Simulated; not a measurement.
A series of calculations on C2H9ClNPSi

## 1. Relaxation

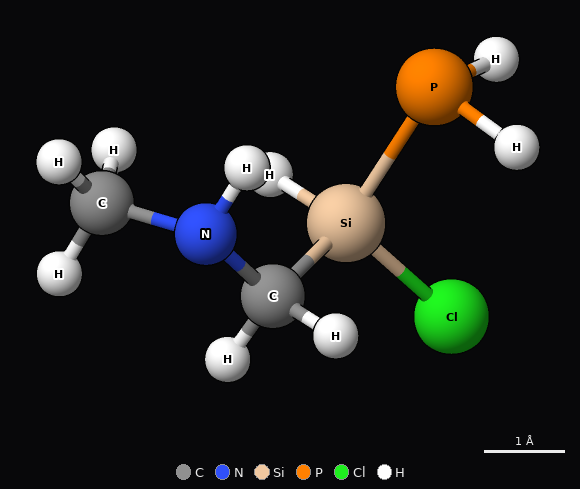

C₂H₉ClNPSi, before the relaxation. The picture is a ball-and-stick view, seen at a tilt.

The run was meant to prepare an end point of a later path (torsion) calculation, from a guessed geometry; whether the relaxed structure still is that end point isn't judged here.

Theory: RKS BHLYP/def2-SVP.

Input file:
```yaml
crystal:
  periodic: [false, false, false]
  atoms:
    - { symbol: C, position_ang: [0.2473, -2.1395, -0.8036] }
    - { symbol: "N", position_ang: [1.0409, -1.0836, -0.2022] }
    - { symbol: C, position_ang: [0.7567, 0.288, -0.7064] }
    - { symbol: Si, position_ang: [-0.6544, 1.157, -0.0107] }
    - { symbol: P, position_ang: [-0.6857, 1.0734, 2.1987] }
    - { symbol: Cl, position_ang: [-0.7502, 3.1256, -0.5899] }
    - { symbol: H, position_ang: [0.3277, -2.0864, -1.9014] }
    - { symbol: H, position_ang: [-0.8171, -1.9505, -0.56] }
    - { symbol: H, position_ang: [0.5137, -3.0668, -0.4226] }
    - { symbol: H, position_ang: [0.9803, -1.1246, 0.8409] }
    - { symbol: H, position_ang: [0.7521, 0.2904, -1.7675] }
    - { symbol: H, position_ang: [1.6817, 0.8966, -0.3981] }
    - { symbol: H, position_ang: [-2.0356, 0.5407, -0.497] }
    - { symbol: H, position_ang: [0.3396, 2.0191, 2.4128] }
    - { symbol: H, position_ang: [-1.7189, 2.0098, 2.4364] }
basis:
  gaussian: { orbitals: def2-SVP }
hamiltonian:
  xc: { name: BHLYP }
relax:
  f_tol: 0.015
  max_steps: 40
output:
  orbitals: {}
```

Run as
```bash
dft run input.yaml --threads 2 --pin off --max-ram 3072MiB --backend cpu --events-out ev --progress --plain --runs-dir out
```

**Where does the relaxation end?**

After 8 accepted moves (10 points after the start) the energy has fallen by 12.4 kcal/mol. Largest force component: 3.5 eV/Å at the start, 0.013 eV/Å at the end. The line search rejected the trial steps at points 5, 9 of the run, counted from 0. The forces were under the threshold at step 7 (counted from 0), but the run went on from there. The largest moves after the best rigid fit, 0.15 Å, are those of Cl6 and H10. Largest moves by element: Cl 0.15 Å, H 0.15 Å, C 0.09 Å, P 0.07 Å, Si 0.07 Å, N 0.04 Å. Among the contacts that change: Si4–H13 1.589 → 1.478 Å, C3–Si4 1.797 → 1.898 Å, C1–H9 1.037 → 1.093 Å, C3–H12 1.149 → 1.097 Å. Bond angles that change, for instance: N2–C1–H8 108.1° → 115.3°, H7–C1–H9 113.0° → 107.2°, C3–Si4–Cl6 113.0° → 107.3°.

The structure at the end:

```xyz
15

C     0.1837   -2.0778   -0.7947
N     1.0621   -1.0812   -0.2387
C     0.8314    0.2832   -0.6620
Si   -0.7158    1.1519    0.0104
P    -0.6700    1.0663    2.2676
Cl   -0.7065    3.0976   -0.7338
H     0.2948   -2.1021   -1.8838
H    -0.8880   -1.9332   -0.5798
H     0.4659   -3.0643   -0.4192
H     1.1096   -1.1551    0.7661
H     0.7982    0.3196   -1.7576
H     1.6915    0.9054   -0.3848
H    -1.9843    0.5314   -0.4254
H     0.2939    2.0946    2.4094
H    -1.7883    1.9128    2.4558
```

After the run, drawn alike:

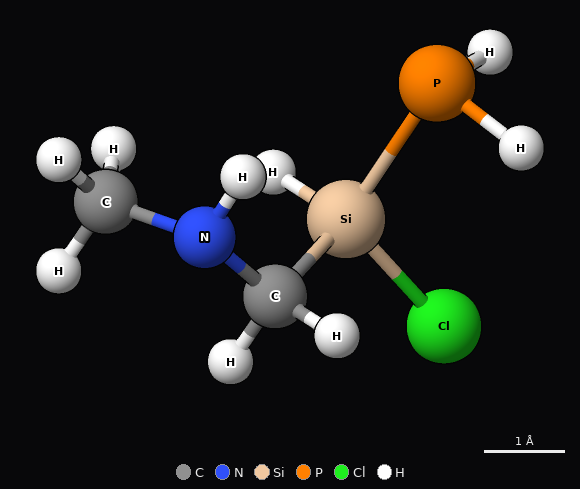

## 2. Relaxation

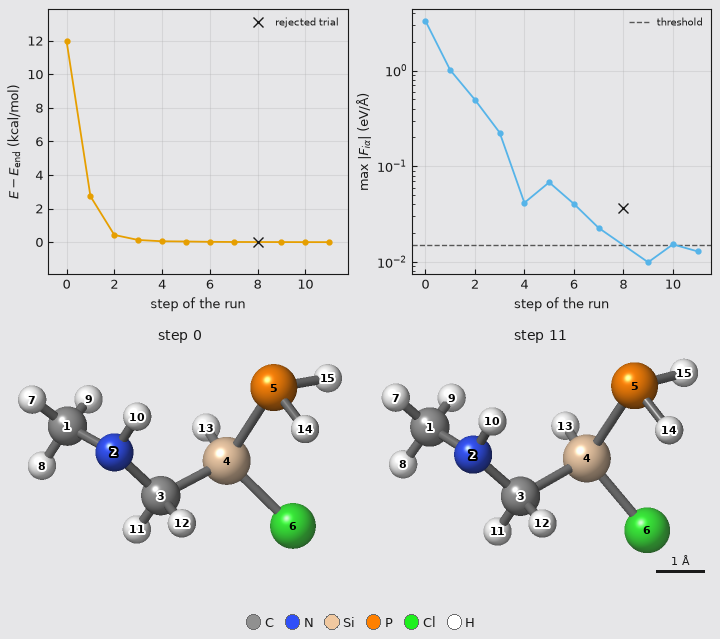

First and last geometry of a relaxation of C2H9ClNPSi, with the history of the run. The picture is a ball-and-stick view, seen at a tilt.

The run was meant to prepare an end point of a later path (torsion) calculation, from a guessed geometry; whether the relaxed structure still is that end point isn't judged here.

Theory: RKS BHLYP/def2-SVP.

Input
```yaml
crystal:
  periodic: [false, false, false]
  atoms:
    - { symbol: C, position_ang: [0.2473, -2.1395, -0.8036] }
    - { symbol: "N", position_ang: [1.0409, -1.0836, -0.2022] }
    - { symbol: C, position_ang: [0.89276, -0.94123, 1.27227] }
    - { symbol: Si, position_ang: [1.84693, -2.04906, 2.31757] }
    - { symbol: P, position_ang: [3.97162, -2.15069, 1.7136] }
    - { symbol: Cl, position_ang: [1.75834, -1.54957, 4.30822] }
    - { symbol: H, position_ang: [0.3277, -2.0864, -1.9014] }
    - { symbol: H, position_ang: [-0.8171, -1.9505, -0.56] }
    - { symbol: H, position_ang: [0.5137, -3.0668, -0.4226] }
    - { symbol: H, position_ang: [2.046, -1.17582, -0.47546] }
    - { symbol: H, position_ang: [-0.13563, -0.92228, 1.53308] }
    - { symbol: H, position_ang: [1.2889, 0.115, 1.49251] }
    - { symbol: H, position_ang: [1.2998, -3.53969, 2.26573] }
    - { symbol: H, position_ang: [4.35142, -0.89751, 2.23965] }
    - { symbol: H, position_ang: [4.47813, -2.86781, 2.82267] }
basis:
  gaussian: { orbitals: def2-SVP }
hamiltonian:
  xc: { name: BHLYP }
relax:
  f_tol: 0.015
  max_steps: 40
```

Command:
```bash
dft run input.yaml --threads 2 --pin off --max-ram 3072MiB --backend cpu --events-out ev --progress --plain --runs-dir out
```

> Did the run converge, and what did it change?

It converged. After 10 accepted moves (11 points after the start) the energy has fallen by 12.0 kcal/mol. Largest force component: 3.3 eV/Å at the start, 0.013 eV/Å at the end. The line search rejected the trial step at point 8 of the run, counted from 0. The atom that moves furthest after the best rigid fit is Cl6 (0.17 Å). By element the largest moves are Cl 0.17 Å, H 0.16 Å, C 0.10 Å, P 0.07 Å, Si 0.06 Å, N 0.06 Å. Some distances before and after: Si4–H13 1.589 → 1.478 Å, C3–Si4 1.797 → 1.897 Å, C1–H9 1.037 → 1.102 Å, C3–H12 1.149 → 1.097 Å. Bond angles that change, for instance: C3–Si4–Cl6 113.0° → 107.4°, N2–C3–H12 104.1° → 109.6°, H7–C1–H9 113.0° → 107.6°.

```tsv
step	E − E(0), kcal/mol	largest force component, eV/Å	note
0	0.00	3.3076	
1	-9.26	1.0142	
2	-11.56	0.4959	
3	-11.86	0.2249	
4	-11.94	0.0416	
5	-11.95	0.0680	
6	-11.97	0.0405	
7	-11.98	0.0227	
8	-11.98	0.0369	rejected
9	-11.99	0.0099	
10	-11.99	0.0153	
11	-11.99	0.0129
```

## 3. Path

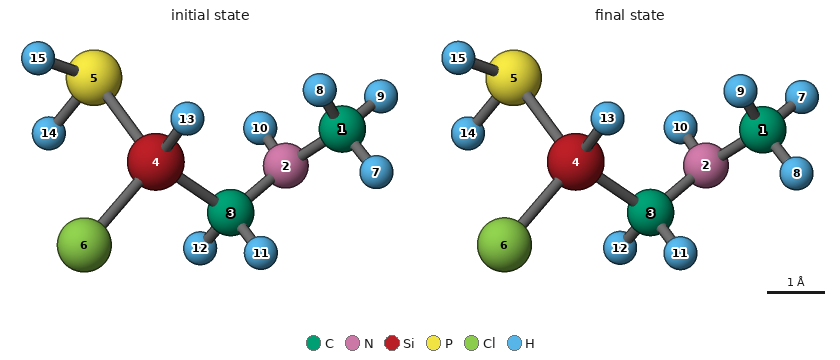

The two relaxed end points of a path for C$_{2}$H$_{9}$ClNPSi. A ball-and-stick model, seen from a free direction.

Level of theory: RKS BHLYP/def2-SVP.

Input
```yaml
crystal:
  periodic: [false, false, false]
  atoms:
    - { symbol: C, position_ang: [0.184437, -2.077318, -0.795883] }
    - { symbol: "N", position_ang: [1.062558, -1.080577, -0.239416] }
    - { symbol: C, position_ang: [0.831232, 0.283965, -0.661985] }
    - { symbol: Si, position_ang: [-0.716234, 1.151599, 0.011125] }
    - { symbol: P, position_ang: [-0.67012, 1.064759, 2.268259] }
    - { symbol: Cl, position_ang: [-0.707934, 3.097675, -0.731943] }
    - { symbol: H, position_ang: [0.295376, -2.100897, -1.885024] }
    - { symbol: H, position_ang: [-0.887313, -1.933219, -0.580787] }
    - { symbol: H, position_ang: [0.46709, -3.063892, -0.420997] }
    - { symbol: H, position_ang: [1.110195, -1.155112, 0.76525] }
    - { symbol: H, position_ang: [0.797783, 0.320946, -1.757499] }
    - { symbol: H, position_ang: [1.69103, 0.906365, -0.384537] }
    - { symbol: H, position_ang: [-1.984616, 0.530849, -0.424819] }
    - { symbol: H, position_ang: [0.293374, 2.093371, 2.410517] }
    - { symbol: H, position_ang: [-1.788759, 1.910686, 2.45714] }
basis:
  gaussian: { orbitals: def2-SVP }
hamiltonian:
  xc: { name: BHLYP }
neb:
  order_check: false
  images: 5
  f_tol: 0.05
  max_iterations: 41
  initial_path: idpp
  final_atoms:
    - { symbol: C, position_ang: [0.20566765, -2.06143398, -0.84053992] }
    - { symbol: "N", position_ang: [1.0785348, -1.04343172, -0.31481375] }
    - { symbol: C, position_ang: [0.78072049, 0.31869642, -0.7029506] }
    - { symbol: Si, position_ang: [-0.75088645, 1.12397017, 0.0745843] }
    - { symbol: P, position_ang: [-0.55585252, 1.02900569, 2.32328193] }
    - { symbol: Cl, position_ang: [-0.86889347, 3.07143788, -0.6540106] }
    - { symbol: H, position_ang: [0.54242223, -3.04339532, -0.49971607] }
    - { symbol: H, position_ang: [0.25761591, -2.06343876, -1.9342022] }
    - { symbol: H, position_ang: [-0.85675494, -1.95886537, -0.5649214] }
    - { symbol: H, position_ang: [1.18080871, -1.13036594, 0.68468755] }
    - { symbol: H, position_ang: [0.6806375, 0.36834451, -1.79385525] }
    - { symbol: H, position_ang: [1.63630292, 0.96396433, -0.46826529] }
    - { symbol: H, position_ang: [-2.01879353, 0.45372059, -0.28240094] }
    - { symbol: H, position_ang: [0.36564758, 2.10088973, 2.41389409] }
    - { symbol: H, position_ang: [-1.69907788, 1.82010177, 2.58862914] }
```

Command:
```bash
dft run input.yaml --threads 2 --pin off --max-ram 3072MiB --backend cpu --events-out ev --progress --plain --runs-dir out
```

### What barrier does the band find between them, and by what path?

The two ends have the same energy, and the highest point, image 3, lies 2.48 kcal/mol above the start. The motion is a rotation about the C1–N2 bond by about 120°. No bond forms or breaks between the ends. Bond angles that change up to the highest image, for instance: N2–C1–H8 115.3° → 111.3°, N2–C3–Si4 117.3° → 114.7°. The band converged in 7 iterations. The largest component of the band force went from 1.5 to 0.02 eV/Å. The climbing image converged on the top of the path. Its vibrational analysis gives one imaginary mode (224i cm⁻¹), as a transition state must have.

Energies of the converged images:

| image | path (Å) | E (kcal/mol) |
| --- | --- | --- |
| 0 | 0.00 | 0.00 |
| 1 | 0.68 | 0.28 |
| 2 | 1.35 | 1.55 |
| 3 | 2.03 | 2.48 |
| 4 | 2.64 | 1.63 |
| 5 | 3.24 | 0.36 |
| 6 | 3.85 | 0.00 |

The geometry at the top of the path:

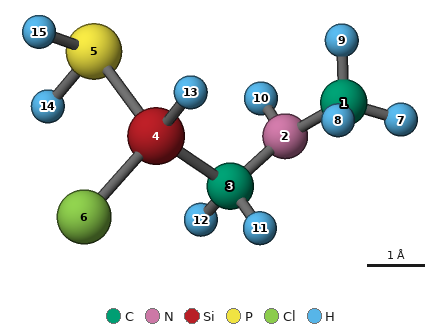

The run took 3.9 min on 2 threads of Intel(R) Xeon(R) Platinum 8488C (Sapphire Rapids), on a shared host, peak memory 0.43 GiB.
